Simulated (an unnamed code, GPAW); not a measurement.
## 1T-HfS2 bilayer, AB: dipole along the normal against field, fitted and tested on a withheld row

System: 1T-HfS2 bilayer, AB, 4 S and 2 Hf in the cell. Cell as run: a = 3.615, b = 3.615, c = 22.834 Å, angles 90.0, 90.0, 120.0°, 6 atoms.

Method: unnamed-code plane waves; layer without images along its normal, relaxation of atoms and in-plane cell, with D3(BJ) dispersion; induced dipole against applied field (GPAW 26.7.0 and the unnamed code). Settings shared by all rows: cutoff 400 eV. The levels nearest the Fermi level on the mesh lie 1.08 eV apart, so the slab is gapped there: the smearing puts the Fermi level inside the gap, and from either face the ionisation energy is the work function plus 0.52 eV. Both are Kohn-Sham levels on the mesh, and semilocal gaps are too small, so the affinity tends to come out too large and the ionisation energy too small. The layer's cell and atoms come from the relaxation; spin-orbit coupling and temperature are left out.

The table, with one value held back:

| field (V/Å) | dipole along the normal (e·Å) |
| --- | --- |
| -0.2 | -0.1186 |
| -0.1 | -0.0593 |
| -0.05 | ? |
| 0 | -0.0002 |
| 0.05 | 0.0296 |
| 0.1 | 0.0593 |
| 0.2 | 0.1186 |
| 0.3 | 0.1779 |

**Question.** Choose a law, fit it, and give the withheld dipole along the normal (field = -0.05 V/Å).

**Law.** In a weak field the induced dipole is proportional to the field, so the points should lie on a straight line whose intercept is the permanent dipole. In symbols, p = c0 + c1 F, with dipole along the normal in e·Å.

**Fit.** Least squares on 7 rows: the means are 0.05 for F and 0.0296143 for the value; the sums about the means are Sxx = 0.175 and Sxy = 0.103785. So c1 = Sxy/Sxx = 0.593057 and c0 = 0.0296143 − c1 × 0.05 = -3.8571e-5.

| field (V/Å) | computed | fit | computed − fit |
| --- | --- | --- | --- |
| -0.2 | -0.1186 | -0.11865 | 0.00005 |
| -0.1 | -0.0593 | -0.05934 | 0.00004 |
| 0 | -0.0002 | -0.00004 | -0.00016 |
| 0.05 | 0.0296 | 0.02961 | -0.00001 |
| 0.1 | 0.0593 | 0.05927 | 0.00003 |
| 0.2 | 0.1186 | 0.11857 | 0.00003 |
| 0.3 | 0.1779 | 0.17788 | 0.00002 |

The slope, 0.593 e Å²/V, is the response of the cell; times 14.40 eV Å it is a polarisability volume α of 8.54 Å³. Over the cell's area of 11.32 Å², 4πα/A = 9.48 Å, which in a slab model is d (1 − 1/ε).

**Prediction.** At field = -0.05 V/Å the law predicts -0.02969 e·Å. The computed value is -0.0296 e·Å, 0.00009 above the prediction. The row lies between fitted rows, so this is an interpolation. The miss is 1.3 times the rms residual of the fit, 0.00007.

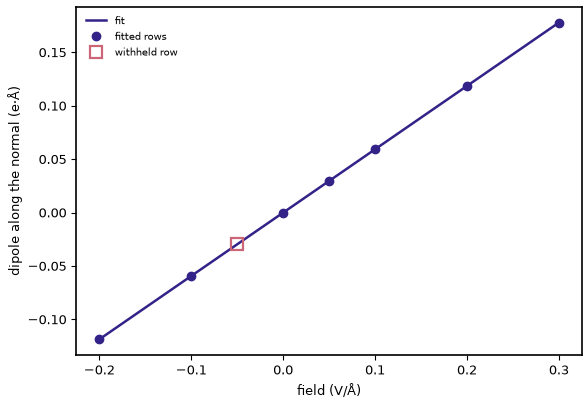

The rows, the fitted law and the withheld row.

Measured cost of this study's runs, whether or not they are used above (GPAW, whole script, PBE, HfS2, 6 atoms, k-mesh 9×9, cutoff 400 eV): 8 runs, 58 s to 2.3 min each, on 2 threads of Intel Xeon 6975P-C (Granite Rapids), shared host.

[Hosts, paths, dates, database ids (printed as entryN), source tags and the programs' standing remarks are cut or masked in the printed files.]
